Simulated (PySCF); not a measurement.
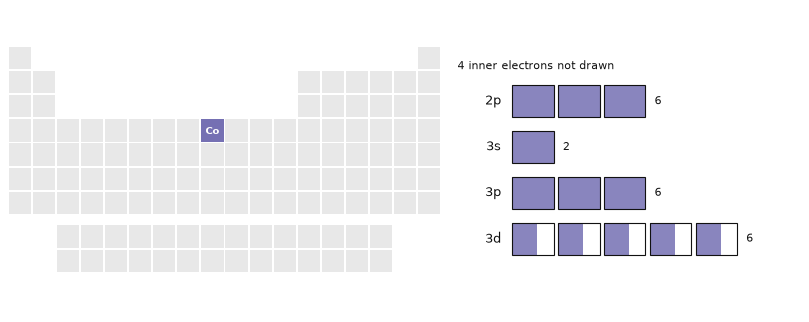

**Figure 1.** Left, the place of cobalt in the periodic table; right, the outer shells of the nominal configuration: a box for each of the 2l + 1 orbitals, shaded by the share of the shell that is filled, with the electron count at the right.

Atomic calculation, with input and output: Co³⁺

- system: Co³⁺, configuration 1s2 2s2 2p6 3s2 3p6 3d6, multiplicity 5.
- method: unrestricted PBE, aug-cc-pVDZ, non-relativistic, point nucleus (PySCF)

Input:
```python
from pyscf import gto, scf, dft, mp, cc
import basis_set_exchange as bse
mol = gto.M(atom="Co 0 0 0", charge=3, spin=4, symmetry="D2h",
            basis=gto.basis.parse(bse.get_basis("aug-cc-pVDZ", elements=["Co"], fmt="nwchem")))
mf = dft.UKS(mol, xc="PBE")
mf.irrep_nelec = {'Ag': (5, 3), 'B1g': (1, 1), 'B2g': (1, 0), 'B3g': (1, 0), 'B1u': (2, 2), 'B2u': (2, 2), 'B3u': (2, 2)}
mf.kernel()
```

The script is an equivalent of what the driver set up; the driver started from orbitals of its own, so the log can be shorter than this script's would be, and it computed the properties (radii, ⟨L²⟩, response) afterwards. It held the occupations shell by shell, which the script's counts by irreducible representation don't always enforce.

Hardware: 1 CPU thread, shared host.

The program's output (extracts):
```
damping factor = 0
level_shift factor = 0
DIIS = <class 'pyscf.scf.diis.CDIIS'>
diis_start_cycle = 1
diis_space = 10
diis_damp = 0
SCF conv_tol = 1e-09
SCF conv_tol_grad = None
number electrons alpha = 14  beta = 10
XC functionals = PBE
    J. P. Perdew, K. Burke, and M. Ernzerhof.,  Phys. Rev. Lett. 77, 3865 (1996)
    J. P. Perdew, K. Burke, and M. Ernzerhof.,  Phys. Rev. Lett. 78, 1396 (1997)
    J. P. Perdew, K. Burke, and M. Ernzerhof.,  Phys. Rev. Lett. 77, 3865 (1996)
    J. P. Perdew, K. Burke, and M. Ernzerhof.,  Phys. Rev. Lett. 78, 1396 (1997)
cycle= 1 E= -1380.29409072603  delta_E= -0.00386  |g|= 0.063  |ddm|= 0.207
cycle= 2 E= -1380.2940103942  delta_E= 8.03e-05  |g|= 0.0654  |ddm|= 0.242
cycle= 3 E= -1380.29491062875  delta_E= -0.0009  |g|= 0.000713  |ddm|= 0.124
cycle= 4 E= -1380.2949107355  delta_E= -1.07e-07  |g|= 4.73e-05  |ddm|= 0.00157
cycle= 5 E= -1380.29491073624  delta_E= -7.36e-10  |g|= 2.21e-06  |ddm|= 0.000165
converged SCF energy = -1380.29491073624  <S^2> = 6.0007853  2S+1 = 5.0003141
```

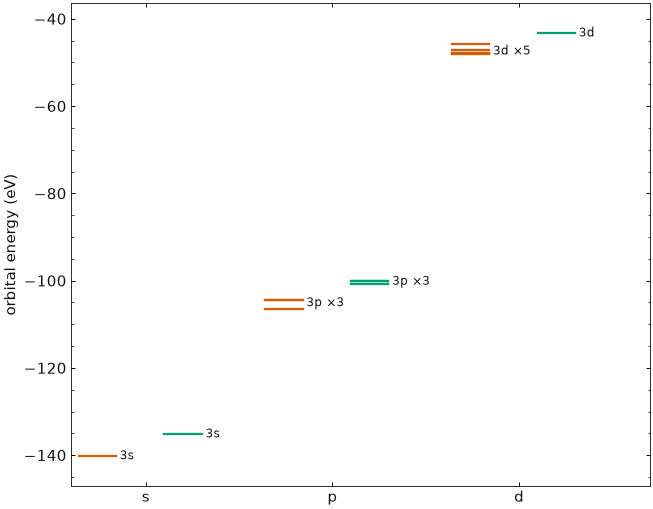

**Figure 2.** Orbital energies of the mean field, from the top down to −140.2 eV, by angular momentum, α spin at the left of each column and β at the right; ×n counts the orbitals under one label. The highest filled orbital is 3d β at −43.2 eV, the lowest empty one d β at −43.1 eV.

Results in brief:

```tsv
quantity	value
outcome	converged
total energy	−1380.2949 hartree
kinetic energy	1378.9221 hartree
⟨S²⟩	6.001
⟨L²⟩	6.00
SCF iterations	5
CPU time	0.99 s (integrals apart)
```
